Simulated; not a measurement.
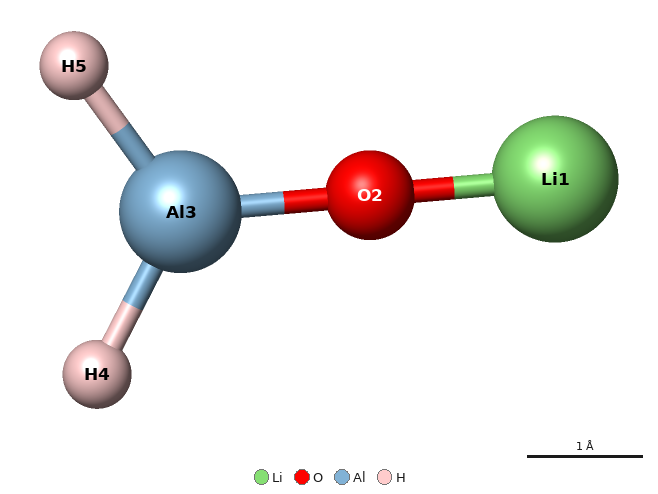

The view is orthographic, and the bar gives the scale. The computed structure is the end point of a PBE0-D4/def2-TZVP optimisation. No frequency run is at hand to confirm it as a minimum.

Give an XYZ file in the frame of the picture: x to the right, y up, z towards the viewer, origin at the mean of the atomic positions.

```xyz
5
AlH2LiO
Li   2.61   0.23  -0.20
O    1.00   0.09  -0.08
Al  -0.65  -0.06   0.05
H   -1.38  -1.47  -0.11
H   -1.58   1.22   0.33
```

Run time: the PBE0-D4/def2-TZVP relaxation behind this (5 atoms in its input) took 4.9 s (wall time) on 2 threads of Arm Neoverse V2. The host was shared, and the program was a development build.
